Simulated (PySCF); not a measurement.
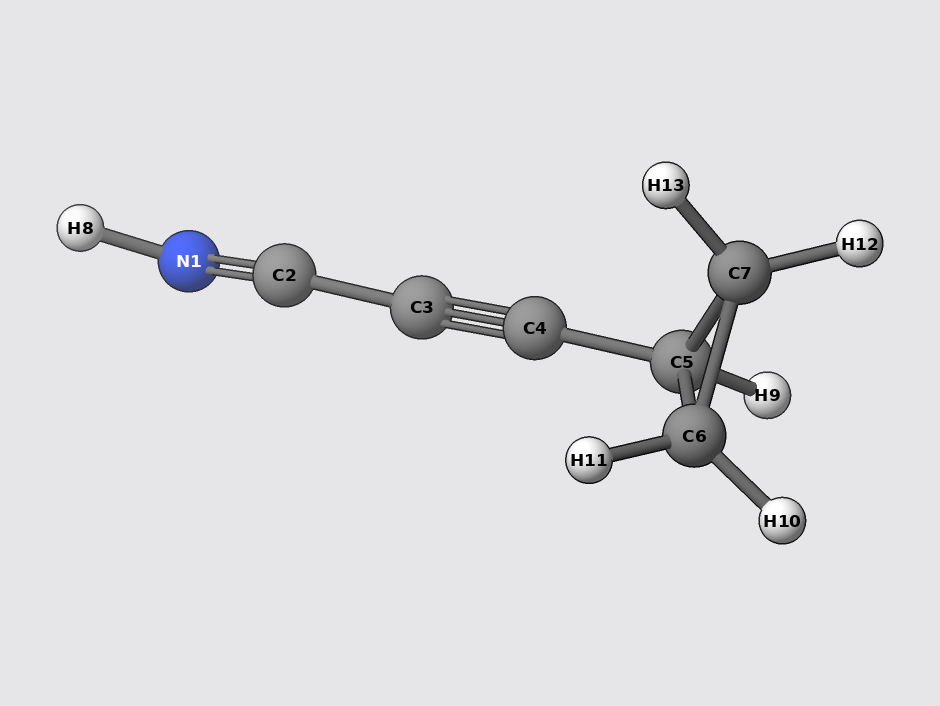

The species is neutral and a spin doublet. The geometry was computed by an optimisation with GFN2-xTB. No frequency run is at hand to confirm it as a minimum. Method: UKS B3LYP, pcH-1 on C H N, non-relativistic (PySCF 2.14.0).

Give the isotropic hyperfine couplings (Fermi-contact term alone) of N1, C2, C3, C4, C5, C6, C7, H8, H9, H10, H11, H12, H13.

| atom | isotope | a_iso (MHz) |
| --- | --- | --- |
| N1 | 14N | 22.4 |
| C2 | 13C | 77.3 |
| C3 | 13C | −29.5 |
| C4 | 13C | 58.6 |
| C5 | 13C | −20.1 |
| C6 | 13C | 14.4 |
| C7 | 13C | 14.8 |
| H8 | 1H | 142.8 |
| H9 | 1H | 66.7 |
| H10 | 1H | −0.9 |
| H11 | 1H | −1.0 |
| H12 | 1H | −1.0 |
| H13 | 1H | −1.0 |

Time and hardware: the PySCF run behind this (13 atoms in its input) took 57 s of wall time on one thread of Intel Xeon at 2.7 GHz, with a peak memory of 0.89 GiB. The host was shared with other jobs.
